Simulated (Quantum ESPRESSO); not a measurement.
# Grüneisen parameters and expansion of ZrB2 (P6/mmm), part 2 of 7

Wanted: mode Grüneisen parameters of ZrB2 and a free-energy fit over volumes.

Quantum ESPRESSO 7.5; DFT PBEsol, scalar-relativistic, plane waves, GBRV ultrasoft pseudopotentials.

So far. Step 2 (Probe on a coarse mesh): The start is under -3.8 GPa at this level and looks like a metal on this mesh.

### 3. Relaxation

Phonons are second derivatives about a minimum, so cell and atoms are relaxed first, inside the symmetry of the start.

File relax.in:

```
&control
   calculation = 'vc-relax'
   prefix = 'x'
   outdir = './tmp'
   pseudo_dir = './pseudo'
   tprnfor = .true.
   tstress = .true.
   forc_conv_thr = 2.0d-05
   etot_conv_thr = 1.0d-07
   nstep = 40
/
&system
   ibrav = 0
   nat = 3
   ntyp = 2
   ecutwfc = 40.0
   ecutrho = 240.0
   occupations = 'smearing'
   smearing = 'mv'
   degauss = 0.02
/
&electrons
   conv_thr = 1.0d-11
   mixing_beta = 0.7
   electron_maxstep = 100
/
&ions
/
&cell
   press_conv_thr = 0.1
/
ATOMIC_SPECIES
 Zr     91.2240  Zr.upf
 B      10.8100  B.upf
CELL_PARAMETERS angstrom
     3.170000000    0.000000000    0.000000000
    -1.585000000    2.745300530    0.000000000
     0.000000000    0.000000000    3.533000000
ATOMIC_POSITIONS crystal
 Zr     0.000000000   0.000000000   0.000000000
 B      0.333333333   0.666666667   0.500000000
 B      0.666666667   0.333333333   0.500000000
K_POINTS automatic
 15 15 10 0 0 0
```

Started as:

```bash
OMP_NUM_THREADS=1 mpirun -n 8 pw.x -nk 8 -in relax.in > relax.out
```

What it wrote:

```text
[banner, memory and clock lines left out]
Program PWSCF v.7.5

     Message from routine setup:
     using ibrav=0 with symmetry is DISCOURAGED, use correct ibrav instead

     G-vector sticks info

     bravais-lattice index     =            0
     lattice parameter (alat)  =       5.9904  a.u.
     unit-cell volume          =     207.4863 (a.u.)^3
     number of atoms/cell      =            3
     number of atomic types    =            2
     number of electrons       =        18.00
     number of Kohn-Sham states=           13
     kinetic-energy cutoff     =      40.0000  Ry
     charge density cutoff     =     240.0000  Ry
     scf convergence threshold =      1.0E-11
     mixing beta               =       0.7000
     number of iterations used =            8  plain     mixing
     energy convergence thresh.=      1.0E-07
     force convergence thresh. =      2.0E-05
     press convergence thresh. =      1.0E-01
     Exchange-correlation= SLA  PW   PSX  PSC
                           (   1   4  10   8   0   0   0)
     nstep                     =           40

     celldm(1)=   5.990432  celldm(2)=   0.000000  celldm(3)=   0.000000
     celldm(4)=   0.000000  celldm(5)=   0.000000  celldm(6)=   0.000000

     crystal axes: (cart. coord. in units of alat)
               a(1) = (   1.000000   0.000000   0.000000 )
               a(2) = (  -0.500000   0.866025   0.000000 )
               a(3) = (   0.000000   0.000000   1.114511 )

     reciprocal axes: (cart. coord. in units 2 pi/alat)
               b(1) = (  1.000000  0.577350 -0.000000 )
               b(2) = (  0.000000  1.154701  0.000000 )
               b(3) = (  0.000000 -0.000000  0.897254 )

     PseudoPot. # 1 for Zr read from file:
     ./pseudo/Zr.upf
     Pseudo is Ultrasoft + core correction, Zval = 12.0
     Using radial grid of  887 points,  6 beta functions with:
                l(1) =   0
                l(2) =   0
                l(3) =   1
                l(4) =   1
                l(5) =   2
                l(6) =   2
     Q(r) pseudized with  6 coefficients,  rinner =    1.200   1.200   1.200
                                                       1.200   1.200

     PseudoPot. # 2 for B  read from file:
     ./pseudo/B.upf
     Pseudo is Ultrasoft + core correction, Zval =  3.0
     Using radial grid of  781 points,  4 beta functions with:
                l(1) =   0
                l(2) =   0
                l(3) =   1
                l(4) =   1
     Q(r) pseudized with  8 coefficients,  rinner =    1.100   1.100   1.100

     atomic species   valence    mass     pseudopotential
     Zr               12.00    91.22400     Zr( 1.00)
     B                 3.00    10.81000     B ( 1.00)

     24 Sym. Ops., with inversion, found

   Cartesian axes

     site n.     atom                  positions (alat units)
         1        Zr     tau(   1) = (   0.0000000   0.0000000   0.0000000  )
         2        B      tau(   2) = (  -0.0000000   0.5773503   0.5572555  )
         3        B      tau(   3) = (   0.5000000   0.2886751   0.5572555  )

     number of k points=   162  Marzari-Vanderbilt smearing, width (Ry)=  0.0200

     Number of k-points >= 100: set verbosity='high' to print them.

     Dense  grid:    13083 G-vectors     FFT dimensions: (  30,  30,  36)

     Smooth grid:     7071 G-vectors     FFT dimensions: (  25,  25,  27)

     Check: negative core charge=   -0.000003

     Initial potential from superposition of free atoms

     starting charge      17.9975, renormalised to      18.0000

     negative rho (up, down):  5.732E-02 0.000E+00
     Starting wfcs are   21 randomized atomic wfcs

     per-process dynamical memory:    21.4 Mb

     Self-consistent Calculation

     iteration #  1     ecut=    40.00 Ry     beta= 0.70
     Davidson diagonalization with overlap
     ethr =  1.00E-02,  avg # of iterations =  2.0

     negative rho (up, down):  5.899E-02 0.000E+00

     total energy              =    -111.96968222 Ry
     estimated scf accuracy    <       0.25049756 Ry

     iteration #  2     ecut=    40.00 Ry     beta= 0.70
     Davidson diagonalization with overlap
     ethr =  1.39E-03,  avg # of iterations =  2.9

     negative rho (up, down):  5.940E-02 0.000E+00

     total energy              =    -112.02869394 Ry
     estimated scf accuracy    <       0.25079999 Ry

     iteration #  3     ecut=    40.00 Ry     beta= 0.70
     Davidson diagonalization with overlap
     ethr =  1.39E-03,  avg # of iterations =  2.0

     negative rho (up, down):  5.963E-02 0.000E+00

     total energy              =    -112.08369784 Ry
     estimated scf accuracy    <       0.00067593 Ry

     iteration #  4     ecut=    40.00 Ry     beta= 0.70
     Davidson diagonalization with overlap
     ethr =  3.76E-06,  avg # of iterations =  5.7

     negative rho (up, down):  5.977E-02 0.000E+00

     total energy              =    -112.08415470 Ry
     estimated scf accuracy    <       0.00030115 Ry

     iteration #  5     ecut=    40.00 Ry     beta= 0.70
     Davidson diagonalization with overlap
     ethr =  1.67E-06,  avg # of iterations =  2.1

     negative rho (up, down):  5.981E-02 0.000E+00

     total energy              =    -112.08422694 Ry
     estimated scf accuracy    <       0.00000237 Ry

     iteration #  6     ecut=    40.00 Ry     beta= 0.70
     Davidson diagonalization with overlap
     ethr =  1.32E-08,  avg # of iterations =  3.4

     negative rho (up, down):  5.982E-02 0.000E+00

     total energy              =    -112.08422751 Ry
     estimated scf accuracy    <       0.00000092 Ry

     iteration #  7     ecut=    40.00 Ry     beta= 0.70
     Davidson diagonalization with overlap
     ethr =  5.08E-09,  avg # of iterations =  2.0

     negative rho (up, down):  5.982E-02 0.000E+00

     total energy              =    -112.08422764 Ry
     estimated scf accuracy    <       0.00000002 Ry

     iteration #  8     ecut=    40.00 Ry     beta= 0.70
     Davidson diagonalization with overlap
     ethr =  1.29E-10,  avg # of iterations =  3.3

     negative rho (up, down):  5.982E-02 0.000E+00

     total energy              =    -112.08422765 Ry
     estimated scf accuracy    <          4.8E-09 Ry

     iteration #  9     ecut=    40.00 Ry     beta= 0.70
     Davidson diagonalization with overlap
     ethr =  2.65E-11,  avg # of iterations =  2.0

     negative rho (up, down):  5.983E-02 0.000E+00

     total energy              =    -112.08422765 Ry
     estimated scf accuracy    <          2.3E-10 Ry

     iteration # 10     ecut=    40.00 Ry     beta= 0.70
     Davidson diagonalization with overlap
[...]
ATOMIC_POSITIONS (crystal)
Zr              -0.0000000000       -0.0000000000        0.0000000000
B                0.3333333330        0.6666666670        0.5000000000
B                0.6666666670        0.3333333330        0.5000000000
End final coordinates

     Writing config-only to output data dir ./tmp/x.save/ :
     XML data file

     Final scf calculation at the relaxed structure.
     The G-vectors are recalculated for the final unit cell
     Results may differ from those at the preceding step.

     G-vector sticks info

     bravais-lattice index     =            0
     lattice parameter (alat)  =       5.9904  a.u.
     unit-cell volume          =     203.9766 (a.u.)^3
     number of atoms/cell      =            3
     number of atomic types    =            2
     number of electrons       =        18.00
     number of Kohn-Sham states=           13
     kinetic-energy cutoff     =      40.0000  Ry
     charge density cutoff     =     240.0000  Ry
     scf convergence threshold =      1.0E-13
     mixing beta               =       0.7000
     number of iterations used =            8  plain     mixing
     press convergence thresh. =      1.0E-01
     Exchange-correlation= SLA  PW   PSX  PSC
                           (   1   4  10   8   0   0   0)

     celldm(1)=   5.990432  celldm(2)=   0.000000  celldm(3)=   0.000000
     celldm(4)=   0.000000  celldm(5)=   0.000000  celldm(6)=   0.000000

     crystal axes: (cart. coord. in units of alat)
               a(1) = (   0.995456  -0.000000  -0.000000 )
               a(2) = (  -0.497728   0.862090  -0.000000 )
               a(3) = (   0.000000   0.000000   1.105685 )

     reciprocal axes: (cart. coord. in units 2 pi/alat)
               b(1) = (  1.004565  0.579986 -0.000000 )
               b(2) = (  0.000000  1.159972 -0.000000 )
               b(3) = (  0.000000  0.000000  0.904417 )

     PseudoPot. # 1 for Zr read from file:
     ./pseudo/Zr.upf
     Pseudo is Ultrasoft + core correction, Zval = 12.0
     Using radial grid of  887 points,  6 beta functions with:
                l(1) =   0
                l(2) =   0
                l(3) =   1
                l(4) =   1
                l(5) =   2
                l(6) =   2
     Q(r) pseudized with  6 coefficients,  rinner =    1.200   1.200   1.200
                                                       1.200   1.200

     PseudoPot. # 2 for B  read from file:
     ./pseudo/B.upf
     Pseudo is Ultrasoft + core correction, Zval =  3.0
     Using radial grid of  781 points,  4 beta functions with:
                l(1) =   0
                l(2) =   0
                l(3) =   1
                l(4) =   1
     Q(r) pseudized with  8 coefficients,  rinner =    1.100   1.100   1.100

     atomic species   valence    mass     pseudopotential
     Zr               12.00    91.22400     Zr( 1.00)
     B                 3.00    10.81000     B ( 1.00)

     24 Sym. Ops., with inversion, found

   Cartesian axes

     site n.     atom                  positions (alat units)
         1        Zr     tau(   1) = (  -0.0000000  -0.0000000   0.0000000  )
         2        B      tau(   2) = (  -0.0000000   0.5747266   0.5528425  )
         3        B      tau(   3) = (   0.4977278   0.2873633   0.5528425  )

     number of k points=   162  Marzari-Vanderbilt smearing, width (Ry)=  0.0200

     Number of k-points >= 100: set verbosity='high' to print them.

     Dense  grid:    12735 G-vectors     FFT dimensions: (  30,  30,  36)

     Smooth grid:     6903 G-vectors     FFT dimensions: (  25,  25,  27)

     Check: negative core charge=   -0.000003

     Initial potential from superposition of free atoms

     starting charge      17.9975, renormalised to      18.0000

[...]
Starting wfcs are   21 randomized atomic wfcs

     per-process dynamical memory:    28.2 Mb

     Self-consistent Calculation

[...]
c_bands:  3 eigenvalues not converged
     c_bands:  1 eigenvalues not converged
[...]
total energy              =    -112.08472734 Ry
[...]
iteration #  6     ecut=    40.00 Ry     beta= 0.70
     Davidson diagonalization with overlap
     ethr =  8.97E-09,  avg # of iterations =  3.8

[...]
total energy              =    -112.08472770 Ry
     estimated scf accuracy    <       0.00000095 Ry

     iteration #  7     ecut=    40.00 Ry     beta= 0.70
     Davidson diagonalization with overlap
     ethr =  5.29E-09,  avg # of iterations =  2.0

[...]
total energy              =    -112.08472783 Ry
     estimated scf accuracy    <       0.00000002 Ry

     iteration #  8     ecut=    40.00 Ry     beta= 0.70
     Davidson diagonalization with overlap
     ethr =  1.18E-10,  avg # of iterations =  3.3

     negative rho (up, down):  5.991E-02 0.000E+00

     total energy              =    -112.08472784 Ry
     estimated scf accuracy    <          4.7E-09 Ry

     iteration #  9     ecut=    40.00 Ry     beta= 0.70
     Davidson diagonalization with overlap
     ethr =  2.61E-11,  avg # of iterations =  2.0

     negative rho (up, down):  5.991E-02 0.000E+00

     total energy              =    -112.08472784 Ry
     estimated scf accuracy    <          2.0E-10 Ry

     iteration # 10     ecut=    40.00 Ry     beta= 0.70
     Davidson diagonalization with overlap
     ethr =  1.13E-12,  avg # of iterations =  2.9

     negative rho (up, down):  5.991E-02 0.000E+00

     total energy              =    -112.08472784 Ry
     estimated scf accuracy    <          5.2E-13 Ry

     iteration # 11     ecut=    40.00 Ry     beta= 0.70
     Davidson diagonalization with overlap
     ethr =  1.00E-13,  avg # of iterations =  2.1

     negative rho (up, down):  5.991E-02 0.000E+00

     total energy              =    -112.08472784 Ry
     estimated scf accuracy    <          9.3E-13 Ry

     iteration # 12     ecut=    40.00 Ry     beta= 0.70
     Davidson diagonalization with overlap
     ethr =  1.00E-13,  avg # of iterations =  1.0

     negative rho (up, down):  5.991E-02 0.000E+00

     total energy              =    -112.08472784 Ry
     estimated scf accuracy    <          1.5E-13 Ry

     iteration # 13     ecut=    40.00 Ry     beta= 0.70
     Davidson diagonalization with overlap
     ethr =  1.00E-13,  avg # of iterations =  1.0

     negative rho (up, down):  5.991E-02 0.000E+00

     End of self-consistent calculation

     Number of k-points >= 100: set verbosity='high' to print the bands.

     the Fermi energy is    16.0370 ev

!    total energy              =    -112.08472784 Ry
     estimated scf accuracy    <          3.1E-14 Ry
     smearing contrib. (-TS)   =       0.00009113 Ry
     internal energy E=F+TS    =    -112.08481897 Ry

     The total energy is F=E-TS. E is the sum of the following terms:
     one-electron contribution =      -3.27053709 Ry
     hartree contribution      =      12.13485207 Ry
     xc contribution           =     -23.80514916 Ry
     ewald contribution        =     -97.14398479 Ry

     convergence has been achieved in  13 iterations

     negative rho (up, down):  5.991E-02 0.000E+00

     Forces acting on atoms (cartesian axes, Ry/au):

     atom    1 type  1   force =     0.00000000    0.00000000   -0.00000000
     atom    2 type  2   force =     0.00000000    0.00000000    0.00000000
     atom    3 type  2   force =    -0.00000000   -0.00000000   -0.00000000

     Total force =     0.000000     Total SCF correction =     0.000000

     Computing stress (Cartesian axis) and pressure

     negative rho (up, down):  5.991E-02 0.000E+00
          total   stress  (Ry/bohr**3)                   (kbar)     P=       -0.04
  -0.00000027  -0.00000000   0.00000000           -0.04       -0.00        0.00
  -0.00000000  -0.00000027  -0.00000000           -0.00       -0.04       -0.00
  -0.00000000   0.00000000  -0.00000035           -0.00        0.00       -0.05

     XML data file, charge density, pseudopotentials, collected wavefunctions
```

The job ended after 22 s (8 MPI ranks of Arm Neoverse V1, shared host; 2.9 min of CPU time).

Relaxation path:

```tsv
step	energy less that of the first step (eV)	largest force (eV/Å)	volume (Å³)
1	0.0000	0.0000	30.75
2	-0.0064	0.0000	30.11
3	-0.0069	0.0000	30.23
4	-0.0069	0.0000	30.23
5	-0.0069	0.0000	30.23
6	-0.0069	0.0000	30.23
7	-0.0068	0.0000	30.23
```

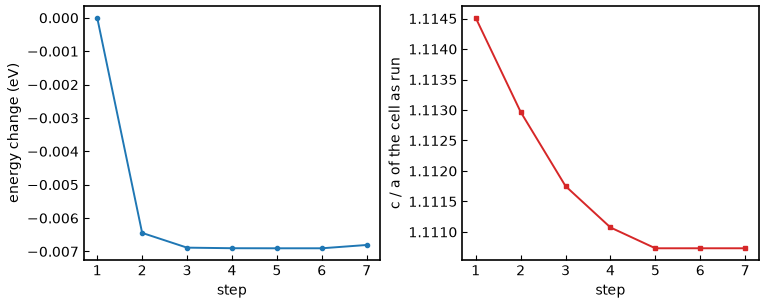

Energy and cell shape along the relaxation.

```tsv
conventional cell, symmetrised	before	after	change
a (Å)	3.170	3.156	-0.5 %
b (Å)	3.170	3.156	-0.5 %
c (Å)	3.533	3.505	-0.8 %
volume (Å³/atom)	10.25	10.08	-1.7 %
```

The relaxed structure:

```
CELL_PARAMETERS angstrom
3.15559 0.00000 0.00000
-1.57780 2.73283 0.00000
0.00000 0.00000 3.50502
ATOMIC_POSITIONS crystal
Zr 0.00000 0.00000 0.00000
B 0.33333 0.66667 0.50000
B 0.66667 0.33333 0.50000
```

Numbers from this step:

```
volume per atom : 10.08 Å³
pressure        : -0.004333 GPa
```

After the last step pw.x solved the final cell once more on a basis chosen for it, which moves the energy without moving the atoms.

(Part 2 of 7 ends here.)

[Logs are printed without paths, hosts, clocks, repeated set-up lines and the standing remarks that a program may print on its own settings, such as how far it seeks lower states.]

[Hosts, paths, dates, database ids (printed as entryN), source tags and the programs' standing remarks are cut or masked in the printed files.]

[A step with changed settings may run another functional than the one named; its input shows which.]

[Of the runs on displaced cells, only some may be shown.]
